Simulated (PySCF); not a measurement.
**C₃H₁₁NSi: density, localisation and related maps**

Input file:

```
{"job": {"kind": "nmr", "xc": "PBE0", "basis": "pcSseg-1"}, "charge": 0, "multiplicity": 1}
C      0.315298     1.461317     1.028722
Si    -0.122185     0.010799    -0.097344
C     -0.503971    -1.484305     0.973069
C      1.328553    -0.321632    -1.242539
N     -1.518849     0.284755    -1.107265
H     -0.509040     1.688782     1.724037
H      1.209997     1.239920     1.633969
H      0.523367     2.373939     0.447167
H      0.351214    -1.737644     1.619455
H     -0.739728    -2.362066     0.351918
H     -1.367881    -1.293641     1.630640
H      1.125684    -1.187274    -1.891698
H      1.533131     0.546395    -1.890275
H      2.245985    -0.527944    -0.668798
H     -2.428509     0.351307    -0.662041
H     -1.452012     0.980321    -1.843341
```

Command:

```sh
OMP_NUM_THREADS=1 python cluster_run.py task.json out
```

Geometry: PBE0-D3(BJ)/def2-SVP.

Level of theory: PBE0/pcSseg-1, SCF density, gas phase, non-relativistic (PySCF 2.14.0).

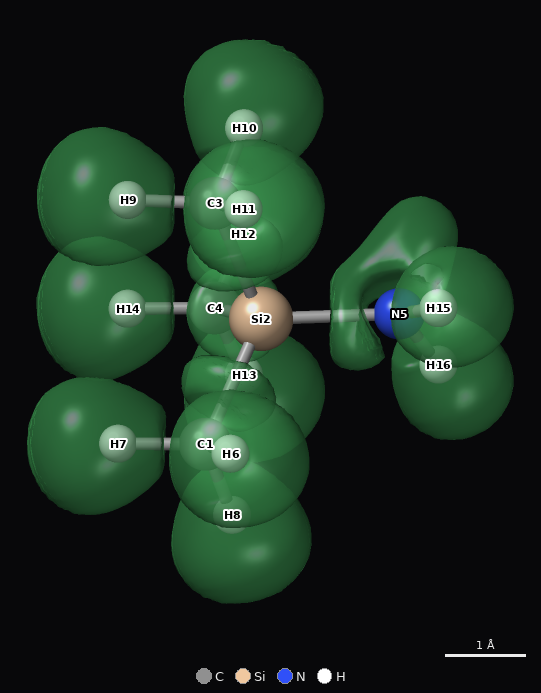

Figure 1. Isosurface of the ELF at 0.8 (green), seen at an oblique angle. Core shells and regions of very low density are left out.

Question: Describe the localisation domains.

Answer: At this value the surface marks out three regions between bonded C–Si atoms (shared pairs), nine regions around hydrogen nuclei and one joined region spread over several atoms (H, N), in which their bonds and any lone pairs are merged. Profiles from the grid: Si–N (1.75 Å): the ELF peaks at about 0.90 between the atoms: a shared but strongly polarised pair. C–Si (1.88 Å): the ELF peaks at about 0.95 between the atoms (a shared electron pair).

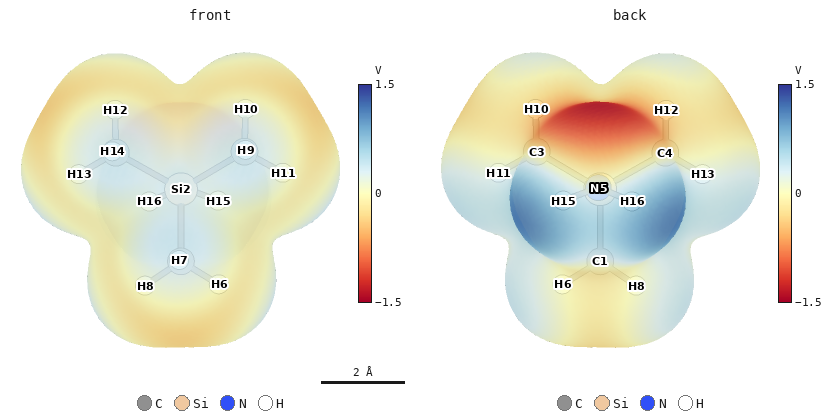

Figure 2. The molecular electrostatic potential painted on the density surface at 0.001 e/bohr³, seen from the front and from behind; red is negative and blue positive.

Question: Where is the surface potential most negative and most positive?

Answer: The most negative region (about −1.4 V) lies over N5, the most positive (about +1.1 V) over H15 and H16. N5 is a likely acceptor of a hydrogen bond.

Question: What dipole moment does the calculation give?

Answer: Its dipole moment is 0.93 D.

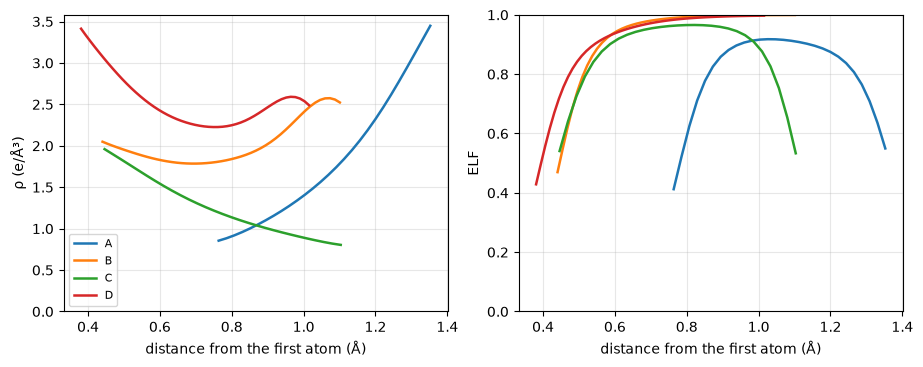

Figure 3. Electron density and electron localisation function along straight lines between neighbouring atoms. The curves leave out the atomic cores.

Question: Which curve belongs to which contact (C–H, C–Si, N–H and Si–N)? The first atom named is at distance zero.

Answer: Curve A: Si–N (1.75 Å): the density is about 1 e/Å³ at the midpoint; the ELF peaks at about 0.90 between the atoms: a polar covalent bond. Curve B: C–H (1.10 Å): ρ at the midpoint is about 1.9 e/Å³; the ELF climbs to about 1 towards the hydrogen, as it does in any bond to H (an ordinary covalent bond to hydrogen). Curve C: C–Si (1.88 Å): the density is about 0.96 e/Å³ at the midpoint; the ELF peaks at about 0.95 between the atoms (localised, covalent bonding). Curve D: N–H (1.01 Å): the density is about 2.8 e/Å³ at the midpoint; the ELF climbs to about 1 towards the hydrogen (a covalent bond by its length).

Time and hardware: the PBE0/pcSseg-1 NMR shielding run behind this (16 atoms in its input) took 16 s (wall time) on one thread of Arm Neoverse V2, with a peak memory of 0.77 GiB. The host was shared, so the time is rough.
